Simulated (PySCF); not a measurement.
## Geometry relaxation, with input and output: C6H5MoN3O2 (part 1 of 2)

The run: geometry relaxation of C6H5MoN3O2 (MoCp(NO)2(CN)), SMILES N#[C][Mo-]1234(<-[N]#[O+])(<-[N]#[O+])<-[cH]5[cH]->1[cH]->2[cH-]->3[cH]->45. Method and program: PBE0-D3(BJ)/def2-SVP geometry optimisation, gas phase (PySCF 2.14.0).

It belongs to a series of runs on one base structure; here: ligand: Cl to CN.

Figures and captions count atoms from 1; PySCF's output counts them from 0.

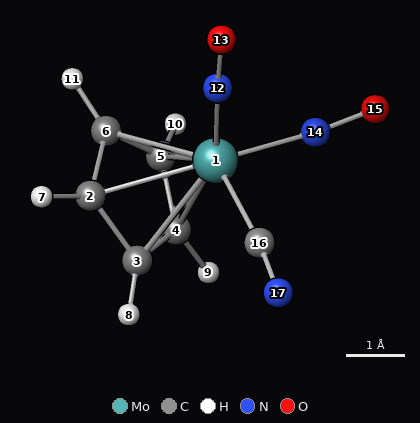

The input geometry (ball-and-stick view, seen at a tilt; atoms are numbered from 1 in the order of the input). Sticks mark near contacts. Bond lengths as drawn: C–C 1.33 to 1.46 Å, C–H 1.02 to 1.20 Å, C–Mo 2.00 to 2.33 Å, C–N 1.16 Å, Mo–N 1.73 to 1.87 Å and N–O 1.12 to 1.14 Å.

**Results in brief**

```tsv
quantity	value
outcome	converged
total energy	−613.516406 hartree
dipole moment	6.85 D
point group	Cs
hardware	1 CPU thread, shared host
wall time	9.3 min
peak memory	1.1 GiB
```

**Remarks**

The run takes a singlet; with an open-shell metal another spin state may lie lower.

**Input file**
```
{"job": {"xc": "PBE0", "basis": "def2-SVP", "d3": "d3bj", "grid": 1, "maxiter": 30, "shake": 0.03, "kind": "geom"}, "charge": 0, "multiplicity": 1}
Mo     0.132490     0.056510    -0.734700
C      0.821260    -0.882840     1.206660
C     -0.621620    -1.071950     1.154080
C     -1.091310     0.206750     1.201300
C     -0.180820     1.166600     1.278080
C      1.064340     0.543320     1.303230
H      1.607660    -1.652740     1.378720
H     -1.019220    -2.006150     1.234000
H     -2.256600     0.387300     1.434570
H     -0.343020     2.229710     1.553600
H      2.007850     0.980080     1.550480
N      1.489990     0.146780    -1.796900
O      2.352040     0.253410    -2.508360
N     -0.751260     1.310110    -1.796700
O     -1.188560     2.113570    -2.479090
C     -0.782950    -1.421980    -1.716740
N     -1.268800    -2.359070    -2.201990
```

The first line tells a small driver script what to run in PySCF; the rest is the geometry in Å.

Run as:
```bash
OMP_NUM_THREADS=1 python <driver script> task.json out
```

**Output**
```
step   0  E = -613.45613318  max force = 0.186632
step   1  E = -613.50592518  max force = 0.030365
step   2  E = -613.51231262  max force = 0.016539
step   3  E = -613.51543443  max force = 0.008223
step   4  E = -613.51605194  max force = 0.004684
step   5  E = -613.51621695  max force = 0.001809
step   6  E = -613.51627022  max force = 0.001389
step   7  E = -613.51630338  max force = 0.001564
step   8  E = -613.51631687  max force = 0.001128
step   9  E = -613.51632591  max force = 0.000726
step  10  E = -613.51633278  max force = 0.000804
step  11  E = -613.51633826  max force = 0.000669
step  12  E = -613.51634483  max force = 0.001018
step  13  E = -613.51635718  max force = 0.001184
step  14  E = -613.51637790  max force = 0.001020
step  15  E = -613.51639674  max force = 0.000536
step  16  E = -613.51640579  max force = 0.000232
optimisation converged
```

**Trajectory as extended XYZ (Å, eV, eV/Å), 17 frames, from step=0 to step=16**
```
17
Properties=species:S:1:pos:R:3:forces:R:3 step=0 energy=-16692.99165
Mo    0.1325    0.0565   -0.7347   -3.6086   3.0242   0.6431
C     0.8213   -0.8828    1.2067    0.5456  -0.3645   0.9880
C    -0.6216   -1.0719    1.1541    4.9222   1.1407   0.4701
C    -1.0913    0.2067    1.2013   -9.5970  -1.1078   1.5244
C    -0.1808    1.1666    1.2781    2.8738   4.0907   1.2981
C     1.0643    0.5433    1.3032    0.5808  -1.9069   0.3927
H     1.6077   -1.6527    1.3787   -0.6531   0.4246  -0.4330
H    -1.0192   -2.0061    1.2340   -1.8468  -2.5614  -0.1492
H    -2.2566    0.3873    1.4346    2.6025  -0.2043  -1.1101
H    -0.3430    2.2297    1.5536   -0.0589  -0.5946  -0.6819
H     2.0078    0.9801    1.5505    0.7638   0.4256  -0.2194
N     1.4900    0.1468   -1.7969   -0.4028  -0.4958   0.0623
O     2.3520    0.2534   -2.5084    3.5429   0.4277  -2.5750
N    -0.7513    1.3101   -1.7967    1.4251  -1.3282   0.7097
O    -1.1886    2.1136   -2.4791   -0.6247   0.7410  -0.2943
C    -0.7830   -1.4220   -1.7167   -0.0803  -1.3681  -0.3260
N    -1.2688   -2.3591   -2.2020   -0.3846  -0.3429  -0.2994
17
Properties=species:S:1:pos:R:3:forces:R:3 step=1 energy=-16694.34656
Mo    0.1068    0.0906   -0.7392   -0.1144   0.5784  -1.5614
C     0.8409   -0.8761    1.2401   -0.7542   0.6378   0.6145
C    -0.5902   -1.0357    1.2064    1.0255  -0.9690   0.3539
C    -1.2259    0.2293    1.2411    0.5180  -0.8273   0.2999
C    -0.1852    1.1831    1.3261    0.6845   0.6642   0.3896
C     1.0848    0.5337    1.3322   -0.4154  -0.4675   0.2525
H     1.6034   -1.6429    1.3567   -0.1192  -0.1954  -0.2266
H    -1.0238   -2.0332    1.2541   -0.4111   0.1221  -0.3401
H    -2.2923    0.3948    1.3616   -0.1006   0.1158  -0.3150
H    -0.3287    2.2396    1.5379   -0.0233   0.2065  -0.3750
H     2.0617    0.9786    1.5249   -0.0877   0.1805  -0.2784
N     1.5694    0.1700   -1.8718   -0.8083  -0.1971   0.7074
O     2.4895    0.2708   -2.5573    0.0716   0.0304   0.0211
N    -0.7440    1.3202   -1.7730    0.6197  -0.4280   0.1315
O    -1.2278    2.1481   -2.4044   -0.4001   0.4086  -0.1085
C    -0.8336   -1.5168   -1.7476    0.2985  -0.0640   0.4153
N    -1.3335   -2.4548   -2.2279    0.0164   0.2041   0.0193
17
Properties=species:S:1:pos:R:3:forces:R:3 step=2 energy=-16694.52037
Mo    0.1000    0.0991   -0.7415    0.0185   0.3336  -0.8505
C     0.8227   -0.8796    1.2590    0.1019   0.2272   0.4106
C    -0.5827   -1.0727    1.2092    0.3392  -0.0467   0.2884
C    -1.1979    0.2095    1.2454    0.3106  -0.2436   0.1725
C    -0.1723    1.2052    1.3241    0.1389  -0.5469   0.2128
C     1.0790    0.5275    1.3382   -0.1021  -0.1792   0.1871
H     1.5763   -1.6565    1.3464    0.0601  -0.1372  -0.1793
H    -1.0494   -2.0646    1.2018   -0.1356   0.3756  -0.1930
H    -2.2595    0.3811    1.3206   -0.4301   0.1362  -0.2188
H    -0.3174    2.2737    1.4756   -0.0534   0.0343  -0.2413
H     2.0598    0.9808    1.4907   -0.0512   0.0268  -0.2006
N     1.5518    0.1805   -1.8562   -0.1443  -0.1831   0.2833
O     2.4862    0.2880   -2.5264   -0.1085   0.0160   0.1245
N    -0.7348    1.3311   -1.7667    0.0117   0.0089  -0.0318
O    -1.2512    2.1744   -2.3586   -0.1151   0.1464  -0.0061
C    -0.8171   -1.5207   -1.7133    0.1726  -0.0426   0.2487
N    -1.3220   -2.4575   -2.1882   -0.0131   0.0742  -0.0065
17
Properties=species:S:1:pos:R:3:forces:R:3 step=3 energy=-16694.60532
Mo    0.0956    0.1097   -0.7439   -0.2111   0.3188  -0.0583
C     0.8322   -0.8910    1.2749    0.2429  -0.0959   0.1078
C    -0.5655   -1.0834    1.2139   -0.4007   0.0580   0.0538
C    -1.1983    0.1928    1.2383    0.2067   0.1274   0.1473
C    -0.1623    1.1880    1.3229   -0.3195  -0.4229   0.0747
C     1.0848    0.5105    1.3441    0.0335   0.0931   0.0680
H     1.5816   -1.6810    1.3116    0.0058   0.0123  -0.0836
H    -1.0730   -2.0488    1.1397    0.0556   0.1538  -0.0248
H    -2.2764    0.3811    1.2446    0.1904  -0.0484  -0.0902
H    -0.3128    2.2635    1.4076   -0.0017   0.0063  -0.0828
H     2.0638    0.9791    1.4418   -0.0026  -0.0107  -0.0622
N     1.5447    0.1832   -1.8232    0.3469  -0.0214  -0.1745
O     2.4999    0.2960   -2.4642   -0.0361  -0.0257   0.0789
N    -0.7481    1.3587   -1.7490   -0.1963   0.1352  -0.0114
O    -1.2994    2.2213   -2.2865    0.1255  -0.1123   0.0679
C    -0.7924   -1.5220   -1.6723    0.0031  -0.1106   0.0191
N    -1.3030   -2.4583   -2.1401   -0.0425  -0.0569  -0.0297
17
Properties=species:S:1:pos:R:3:forces:R:3 step=4 energy=-16694.62212
Mo    0.0921    0.1188   -0.7451   -0.0827   0.1241   0.0049
C     0.8335   -0.8974    1.2747    0.0586  -0.0824  -0.0094
C    -0.5694   -1.0884    1.2113   -0.1416   0.0926  -0.0178
C    -1.1973    0.1845    1.2389    0.2409   0.1431   0.0919
C    -0.1668    1.1771    1.3276   -0.2229  -0.1818   0.0147
C     1.0826    0.5057    1.3474    0.0396   0.0112   0.0038
H     1.5824   -1.6888    1.2853    0.0064   0.0253  -0.0323
H    -1.0880   -2.0409    1.1120    0.0527  -0.0185   0.0178
H    -2.2673    0.3754    1.2212   -0.0772  -0.0162  -0.0342
H    -0.3213    2.2538    1.3914    0.0098  -0.0060  -0.0199
H     2.0596    0.9811    1.4254    0.0168  -0.0188  -0.0100
N     1.5576    0.1907   -1.8101    0.1579   0.0288  -0.0957
O     2.5278    0.2994   -2.4287   -0.0257  -0.0304   0.0664
N    -0.7579    1.3764   -1.7353   -0.0820   0.0374   0.0026
O    -1.3106    2.2478   -2.2557    0.0670  -0.0486   0.0226
C    -0.7874   -1.5287   -1.6676   -0.0119  -0.0435  -0.0073
N    -1.2980   -2.4671   -2.1324   -0.0056  -0.0164   0.0020
17
Properties=species:S:1:pos:R:3:forces:R:3 step=5 energy=-16694.62661
Mo    0.0892    0.1275   -0.7461    0.0024  -0.0054   0.0020
C     0.8317   -0.9035    1.2656   -0.0310  -0.0107  -0.0223
C    -0.5737   -1.0918    1.2046    0.0021   0.0042  -0.0415
C    -1.1996    0.1791    1.2410   -0.0425   0.0930   0.0420
C    -0.1740    1.1684    1.3331   -0.0460  -0.0149  -0.0005
C     1.0784    0.5000    1.3478    0.0368  -0.0088  -0.0249
H     1.5817   -1.6932    1.2598    0.0086   0.0069  -0.0061
H    -1.0899   -2.0434    1.0973    0.0185  -0.0536   0.0176
H    -2.2731    0.3686    1.2148    0.0371  -0.0292  -0.0074
H    -0.3289    2.2453    1.3932    0.0092  -0.0044   0.0068
H     2.0556    0.9761    1.4202    0.0081  -0.0102   0.0072
N     1.5692    0.2017   -1.7985   -0.0240   0.0219   0.0177
O     2.5527    0.3039   -2.3956    0.0100  -0.0144   0.0265
N    -0.7616    1.3898   -1.7278    0.0097  -0.0074  -0.0147
O    -1.3081    2.2669   -2.2436   -0.0069   0.0223  -0.0123
C    -0.7850   -1.5276   -1.6714   -0.0014   0.0061  -0.0022
N    -1.2932   -2.4685   -2.1341    0.0095   0.0045   0.0121
17
Properties=species:S:1:pos:R:3:forces:R:3 step=6 energy=-16694.62806
Mo    0.0867    0.1349   -0.7467   -0.0212  -0.0017  -0.0038
C     0.8279   -0.9089    1.2558   -0.0232   0.0017  -0.0169
C    -0.5778   -1.0970    1.1958    0.0350  -0.0344  -0.0372
C    -1.2041    0.1735    1.2423   -0.0175   0.0053   0.0125
C    -0.1797    1.1607    1.3388    0.0412   0.0520  -0.0030
C     1.0748    0.4938    1.3475    0.0028  -0.0076  -0.0267
H     1.5793   -1.6970    1.2401    0.0026  -0.0029   0.0035
H    -1.0889   -2.0513    1.0850    0.0012  -0.0267   0.0109
H    -2.2763    0.3597    1.2135   -0.0225  -0.0045   0.0030
H    -0.3334    2.2374    1.4026    0.0016   0.0010   0.0152
H     2.0528    0.9684    1.4202   -0.0034  -0.0024   0.0117
N     1.5756    0.2130   -1.7861   -0.0714   0.0012   0.0529
O     2.5698    0.3112   -2.3653    0.0371   0.0006  -0.0051
N    -0.7618    1.4023   -1.7263    0.0450  -0.0231  -0.0094
O    -1.3032    2.2832   -2.2410   -0.0190   0.0226  -0.0111
C    -0.7824   -1.5208   -1.6770    0.0042   0.0166  -0.0039
N    -1.2876   -2.4636   -2.1390    0.0075   0.0024   0.0075
17
Properties=species:S:1:pos:R:3:forces:R:3 step=7 energy=-16694.62896
Mo    0.0829    0.1456   -0.7471   -0.0460  -0.0066   0.0114
C     0.8226   -0.9183    1.2413    0.0005   0.0148  -0.0065
C    -0.5828   -1.1066    1.1812    0.0427  -0.0391  -0.0140
C    -1.2099    0.1637    1.2440   -0.0426  -0.0511  -0.0206
C    -0.1861    1.1503    1.3484    0.0804   0.0495  -0.0066
C     1.0692    0.4832    1.3478   -0.0117  -0.0017  -0.0138
H     1.5755   -1.7048    1.2140   -0.0039  -0.0067   0.0089
H    -1.0881   -2.0640    1.0648   -0.0165   0.0115   0.0006
H    -2.2831    0.3468    1.2149   -0.0034   0.0071   0.0125
H    -0.3382    2.2265    1.4226   -0.0069  -0.0022   0.0176
H     2.0480    0.9557    1.4242   -0.0067   0.0063   0.0120
N     1.5825    0.2300   -1.7679   -0.0527  -0.0168   0.0456
O     2.5899    0.3257   -2.3246    0.0352   0.0113  -0.0192
N    -0.7588    1.4200   -1.7247    0.0382  -0.0018  -0.0127
O    -1.2942    2.3051   -2.2388   -0.0157   0.0098  -0.0071
C    -0.7788   -1.5074   -1.6883    0.0043   0.0141  -0.0091
N    -1.2791   -2.4522   -2.1516    0.0047   0.0015   0.0011
17
Properties=species:S:1:pos:R:3:forces:R:3 step=8 energy=-16694.62933
Mo    0.0796    0.1550   -0.7469   -0.0580   0.0084   0.0127
C     0.8182   -0.9279    1.2295    0.0199   0.0085  -0.0037
C    -0.5867   -1.1165    1.1674    0.0317  -0.0218   0.0090
C    -1.2144    0.1533    1.2449   -0.0165  -0.0555  -0.0330
C    -0.1901    1.1395    1.3586    0.0553   0.0228  -0.0087
C     1.0650    0.4723    1.3499   -0.0121   0.0009   0.0031
H     1.5716   -1.7136    1.1942   -0.0050  -0.0073   0.0073
H    -1.0899   -2.0745    1.0446   -0.0215   0.0254  -0.0072
H    -2.2878    0.3353    1.2181   -0.0040   0.0133   0.0139
H    -0.3416    2.2149    1.4457   -0.0106  -0.0023   0.0127
H     2.0439    0.9434    1.4323   -0.0068   0.0077   0.0078
N     1.5873    0.2451   -1.7526   -0.0066  -0.0192   0.0141
O     2.6038    0.3417   -2.2931    0.0102   0.0112  -0.0115
N    -0.7544    1.4368   -1.7231    0.0198   0.0089  -0.0030
O    -1.2853    2.3248   -2.2373    0.0001  -0.0089   0.0006
C    -0.7760   -1.4925   -1.7021    0.0028   0.0078  -0.0095
N    -1.2718   -2.4375   -2.1697    0.0013   0.0002  -0.0046
```

Hardware used: one thread of Arm Neoverse V2. The machine was shared with other jobs.
